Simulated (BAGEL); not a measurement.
# CH4N (SMILES C[NH]): UHF/3-21G (density fitting with qzvpp-jkfit)

Aim: the energy change on altering one bond length of CH4N at UHF/3-21G (density fitting with qzvpp-jkfit), from 2 runs. 

The results are computed with BAGEL 1.2.2.

### 1 Starting point

The species is CH4N (6 atoms), meant as a doublet with charge 0. SMILES: `C[NH]`. The coordinates come from a PBE0-D4/def2-TZVP relaxation.

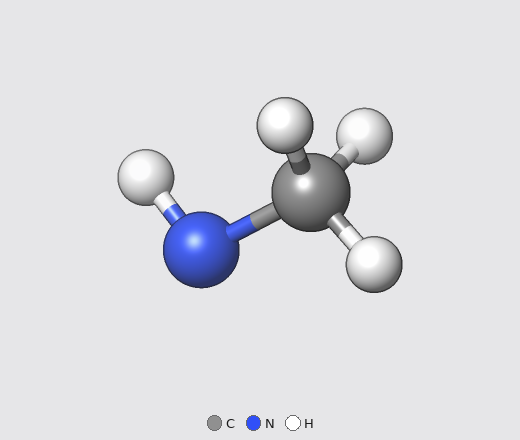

Viewed from a chosen angle; carbon grey, nitrogen blue, hydrogen white.

### 2 A single-point energy at UHF/3-21G (density fitting with qzvpp-jkfit)

Contents of input.json:

```json
{ "bagel" : [

{
  "title" : "molecule",
  "basis" : "3-21g",
  "df_basis" : "qzvpp-jkfit",
  "angstrom" : "true",
  "geometry" : [
    { "atom" : "C", "xyz" : [   -0.068100,   -0.273300,   -0.237300 ] },
    { "atom" : "N", "xyz" : [   -0.284200,    0.423100,    0.992400 ] },
    { "atom" : "H", "xyz" : [   -0.267300,    0.373500,   -1.106000 ] },
    { "atom" : "H", "xyz" : [   -0.712900,   -1.151300,   -0.303700 ] },
    { "atom" : "H", "xyz" : [    0.978900,   -0.597100,   -0.342200 ] },
    { "atom" : "H", "xyz" : [    0.353600,    1.225100,    0.996700 ] }
  ]
},
{
  "title" : "uhf",
  "nopen" : 1
},
{
  "title" : "print",
  "file" : "orbitals.molden",
  "orbitals" : "true"
}

]}
```

Run with:

```
BAGEL_NUM_THREADS=1 BAGEL input.json > input.out
```

What it wrote:

```text
* using 1 threads per process

  ===============================================================
  ===============================================================

  *** Geometry ***

  { "atom" : "C", "xyz" : [     -0.128690,     -0.516462,     -0.448432 ] },
  { "atom" : "N", "xyz" : [     -0.537060,      0.799543,      1.875364 ] },
  { "atom" : "H", "xyz" : [     -0.505124,      0.705813,     -2.090037 ] },
  { "atom" : "H", "xyz" : [     -1.347186,     -2.175642,     -0.573910 ] },
  { "atom" : "H", "xyz" : [      1.849853,     -1.128355,     -0.646664 ] },
  { "atom" : "H", "xyz" : [      0.668207,      2.315103,      1.883490 ] },

  Number of auxiliary basis functions:      224

  Since a DF basis is specified, we compute 2- and 3-index integrals:
    o Being stored without compression. Storage requirement is 0.001 GB

  Number of basis functions:       26
  Number of electrons      :       17

    * METHOD: MOLECULE                             0.03

  *** Open-shell HF ***

  === Nuclear Repulsion ===
    36.2693615840

      * DIIS with orbital gradients will be used.

  === UHF iteration (3-21g) ===
      0        -93.98015152          0.06164673           0.00
      1        -94.04554170          0.02345756           0.00
      2        -94.05704095          0.01063806           0.00
      3        -94.05918658          0.00275474           0.00
      4        -94.05978455          0.00050082           0.00
      5        -94.05981408          0.00013256           0.00
      6        -94.05982930          0.00002184           0.00
      7        -94.05983387          0.00000839           0.00
      8        -94.05983568          0.00000506           0.00
      9        -94.05983686          0.00000220           0.00
     10        -94.05983701          0.00000053           0.00
     11        -94.05983702          0.00000039           0.00
     12        -94.05983702          0.00000030           0.00
     13        -94.05983702          0.00000015           0.00
     14        -94.05983702          0.00000007           0.00
     15        -94.05983702          0.00000005           0.00
     16        -94.05983702          0.00000004           0.00
     17        -94.05983702          0.00000002           0.00
     18        -94.05983702          0.00000001           0.00
    * SCF iteration converged.

    * S^2 (UHF) is 0.7589

    * Permanent dipole moment:
           (   -0.551478,    -0.162420,     0.674069) a.u.

    * METHOD: UHF                                  0.11

    * METHOD: PRINT                                0.00

  ===============================================================
```

Run time: 0.3 s. Hardware: 1 thread of Arm Neoverse V2, shared host.

### 3 The distorted shape at the same level

Contents of input.json:

```json
{ "bagel": [

{
  "title": "molecule",
  "basis": "3-21g",
  "df_basis": "qzvpp-jkfit",
  "angstrom": "true",
  "geometry": [
    { "atom": "C", "xyz": [       0.091263,      -0.790750,       0.457673 ] },
    { "atom": "N", "xyz": [      -0.124837,      -0.094350,       1.687373 ] },
    { "atom": "H", "xyz": [      -0.267300,       0.373500,      -1.106000 ] },
    { "atom": "H", "xyz": [      -0.553537,      -1.668750,       0.391273 ] },
    { "atom": "H", "xyz": [       1.138263,      -1.114550,       0.352773 ] },
    { "atom": "H", "xyz": [       0.512963,       0.707650,       1.691673 ] }
  ]
},

{ "title": "uhf", "nopen": 1 },

{ "title": "print", "file": "orbitals.molden", "orbitals": "true" }

]}
```

Run with:

```
BAGEL_NUM_THREADS=1 BAGEL input.json > input.out
```

What it wrote:

```text
* using 1 threads per process

  ===============================================================
  ===============================================================

  *** Geometry ***

  { "atom" : "C", "xyz" : [      0.172462,     -1.494301,      0.864877 ] },
  { "atom" : "N", "xyz" : [     -0.235908,     -0.178296,      3.188673 ] },
  { "atom" : "H", "xyz" : [     -0.505124,      0.705813,     -2.090037 ] },
  { "atom" : "H", "xyz" : [     -1.046033,     -3.153480,      0.739399 ] },
  { "atom" : "H", "xyz" : [      2.151005,     -2.106194,      0.666644 ] },
  { "atom" : "H", "xyz" : [      0.969360,      1.337265,      3.196799 ] },

  Number of auxiliary basis functions:      224

  Since a DF basis is specified, we compute 2- and 3-index integrals:
    o Being stored without compression. Storage requirement is 0.001 GB

  Number of basis functions:       26
  Number of electrons      :       17

    * METHOD: MOLECULE                             0.03

  *** Open-shell HF ***

  === Nuclear Repulsion ===
    34.3046492370

      * DIIS with orbital gradients will be used.

  === UHF iteration (3-21g) ===
      0        -93.78813082          0.07549222           0.00
      1        -93.86964212          0.05705008           0.00
      2        -93.91180815          0.04031459           0.00
      3        -93.94049407          0.00372164           0.00
      4        -93.95104953          0.00223013           0.00
      5        -93.95720638          0.00167156           0.00
      6        -93.96051403          0.00083065           0.00
      7        -93.96093024          0.00033937           0.00
      8        -93.96096131          0.00023664           0.00
      9        -93.96097538          0.00016572           0.00
     10        -93.96098565          0.00009234           0.00
     11        -93.96098779          0.00004865           0.00
     12        -93.96098906          0.00002037           0.00
     13        -93.96099005          0.00000987           0.00
     14        -93.96099031          0.00000381           0.00
     15        -93.96099033          0.00000191           0.00
     16        -93.96099034          0.00000078           0.00
     17        -93.96099034          0.00000035           0.00
     18        -93.96099034          0.00000020           0.00
     19        -93.96099034          0.00000013           0.00
     20        -93.96099034          0.00000009           0.00
     21        -93.96099034          0.00000005           0.00
     22        -93.96099034          0.00000002           0.00
     23        -93.96099034          0.00000001           0.00
    * SCF iteration converged.

    * S^2 (UHF) is 1.2574

    * Permanent dipole moment:
           (   -0.645950,     0.014051,     0.398739) a.u.

    * METHOD: UHF                                  0.13

    * METHOD: PRINT                                0.00

  ===============================================================
```

It took 0.32 s on 1 thread of Arm Neoverse V2, shared host.

### 4 Summary of results

Level: UHF/3-21G (density fitting with qzvpp-jkfit).

| quantity | value |
| --- | --- |
| first shape: total energy | -94.05984 Eh |
| first shape: dipole moment | 2.25 D |
| first shape: ⟨S²⟩ | 0.759 |
| distorted shape: total energy | -93.96099 Eh |
| distorted shape: dipole moment | 1.93 D |
| distorted shape: ⟨S²⟩ | 1.257 |
| energy change with the C1–H3 bond stretched from 1.101 to 1.982 Å | 2.690 eV |

In words: With the C1–H3 bond stretched from 1.101 to 1.982 Å the energy rises by 2.69 eV (62 kcal/mol). The first shape isn't relaxed at this level, so the change isn't measured from a minimum. ⟨S²⟩ (distorted shape) is 1.26 where a pure doublet has 0.75: the reference is spin-contaminated.
